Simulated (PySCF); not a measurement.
# C$_{3}$H$_{7}$F$_{3}$OSi: what the fields show

Input file:

```
{"job": {"xc": "PBE0", "basis": "pcSseg-1", "kind": "nmr", "pop": true}, "charge": 0, "multiplicity": 1}
F     -3.461282    -0.677985    -0.016215
C     -2.376710     0.083726    -0.219121
F     -2.563634     1.207857     0.489690
F     -2.402189     0.444744    -1.511415
C     -1.098946    -0.631968     0.156997
C      0.122648     0.259873    -0.085437
O      1.266500    -0.439978     0.274678
Si     2.817965     0.044583     0.216014
H     -1.154051    -0.908460     1.211241
H     -1.021141    -1.540448    -0.442592
H      0.168505     0.544061    -1.144450
H      0.034509     1.177020     0.510756
H      3.205355     0.383254    -1.155830
H      3.025081     1.227945     1.054744
H      3.432977    -1.166234     0.728742
```

Run with:

```sh
OMP_NUM_THREADS=1 python ens_run.py task.json out
```

Geometry: GFN2-xTB.

The calculation used PBE0/pcSseg-1, SCF density, gas phase, non-relativistic (PySCF 2.14.0).

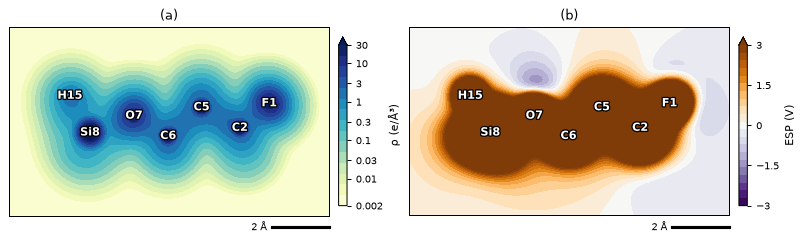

Figure 1. (a) electron density; (b) molecular electrostatic potential on the plane of atoms O7, Si8 and H15.

Interpret the plot.

Answer.
- Atoms in the plane: F, C, O, Si and H.
- C–F (1.34 Å): ρ at the midpoint is about 2.4 e/Å³.
- C–O (1.39 Å): ρ is about 2.1 e/Å³ halfway, with its minimum of 1.8 e/Å³ about 0.5 Å from C.
- C–C (1.51 Å): ρ at the midpoint is about 1.8 e/Å³.
- Si–O (1.63 Å): ρ at the midpoint is about 1.1 e/Å³.
- Si–H (1.45 Å): the density is about 0.84 e/Å³ at the midpoint.
- In this plane, outside the dense part of the molecule, the potential is most negative (−1.4 V) near O7.

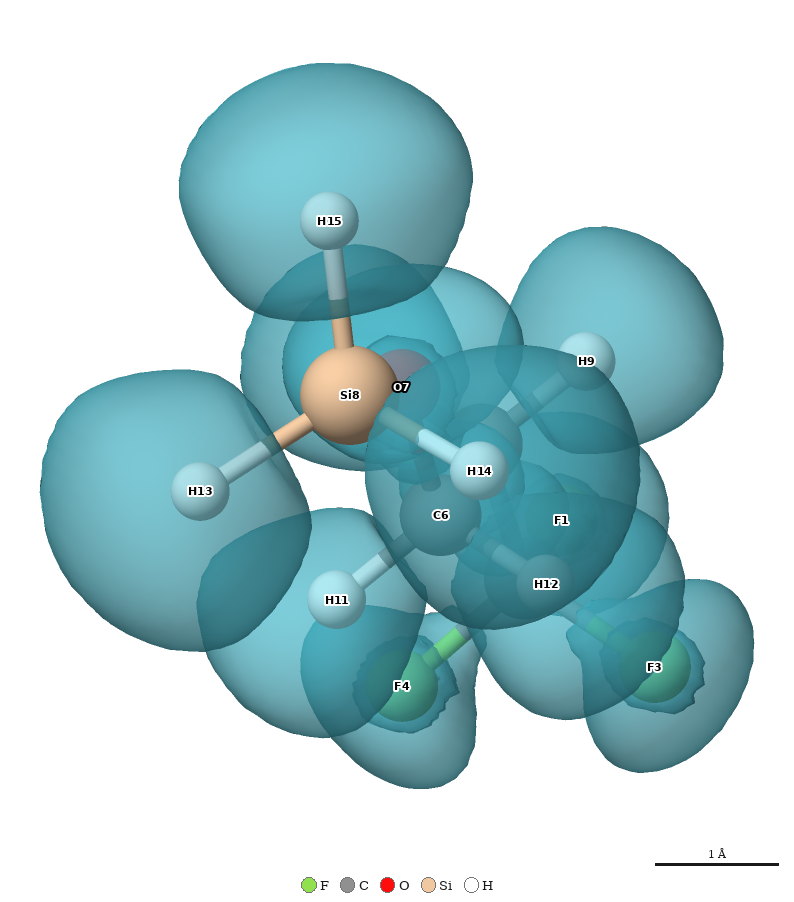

Figure 2. Isosurface of the electron localisation function at 0.75 (cyan), seen at an oblique angle. Core shells and regions of very low density are left out.

Identify the bonds, lone pairs and shells in this picture.

Answer. The surface consists of two regions between bonded C–C atoms (shared pairs), seven regions around hydrogen nuclei, three regions on F in which the atom's valence shell and bonds are merged and one region on O in which the atom's valence shell and bonds are merged. Along the contacts the grid gives the following. C–F (1.34 Å): the ELF peaks at about 0.85 between the atoms (a polar covalent bond). C–O (1.39 Å): the ELF peaks at about 0.90 between the atoms: a shared but strongly polarised pair.

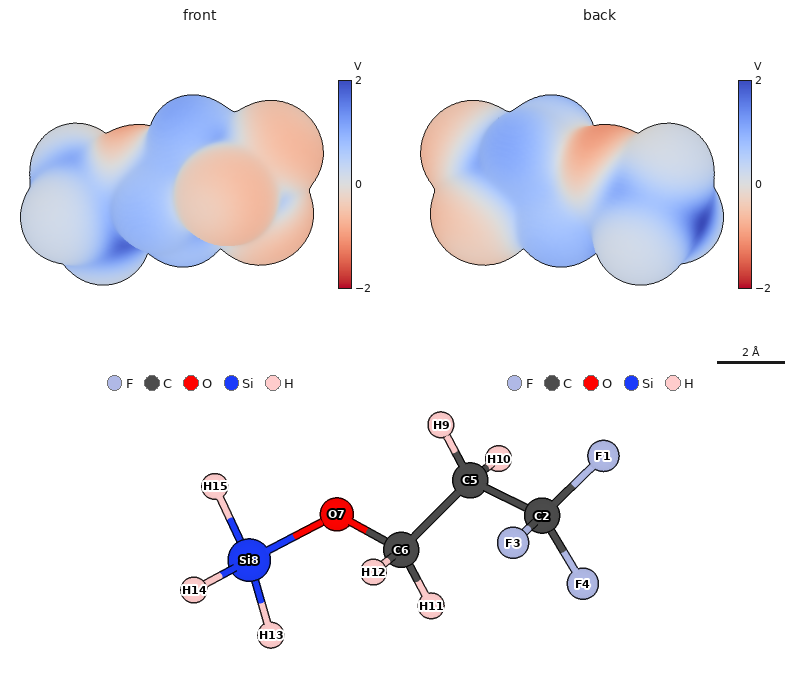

Figure 3. The molecular electrostatic potential painted on the density surface at 0.002 e/bohr³, seen from the front and from behind; red is negative and blue positive. The bare structure is drawn below in the same view.

Which sites attract a positive test charge, and which a negative one?

Answer. A positive charge is drawn to the negative regions and a negative charge to the positive ones. The most negative region (about −0.9 V) lies over O7, the most positive (about +1.8 V) over Si8.

Time and hardware: the PBE0/pcSseg-1 NMR shielding run behind this (15 atoms in its input) took 28 s of wall time on one thread of Arm Neoverse V1, with a peak memory of 0.82 GiB. The host was shared with other jobs.
